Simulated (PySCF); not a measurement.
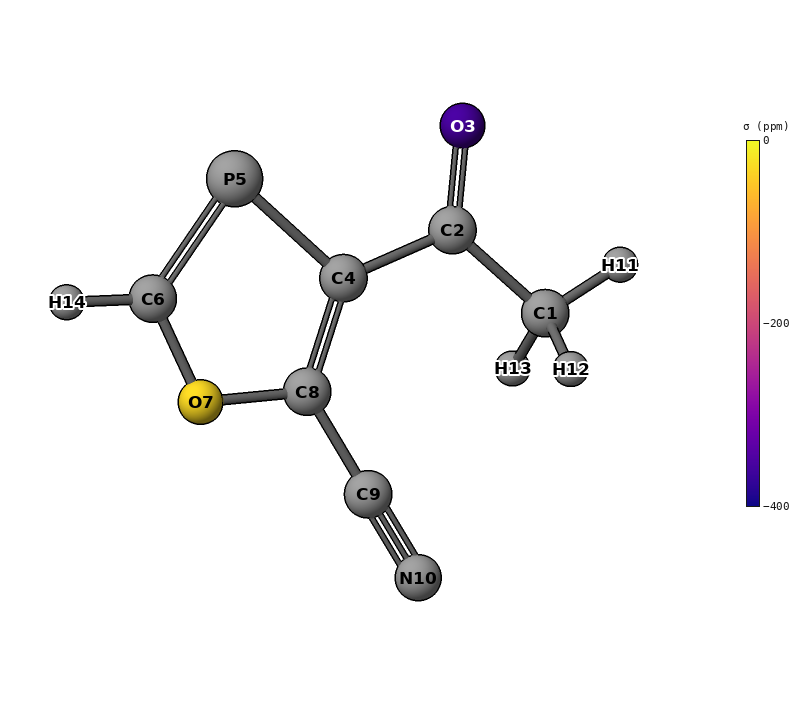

Atoms are coloured by their isotropic NMR shieldings (O only, the others grey). The computed structure is the end point of a GFN2-xTB optimisation. No frequency run is at hand to confirm it as a minimum. Properties computed with GIAO PBE0/pcSseg-1 NMR shielding, non-relativistic, gas phase (PySCF 2.14.0).

List the isotropic NMR shieldings of the O atoms.

```tsv
atom	σ (ppm)
O3	−352.3
O7	−30.5
```

The geometry is semi-empirical. Around P such bond lengths and angles can be off by a tenth of an ångström or more and by several degrees, and values that hang on the shape move with them.

The PBE0/pcSseg-1 NMR shielding run behind this (14 atoms in its input) needed 33 s of wall time on one thread (processor not recorded).
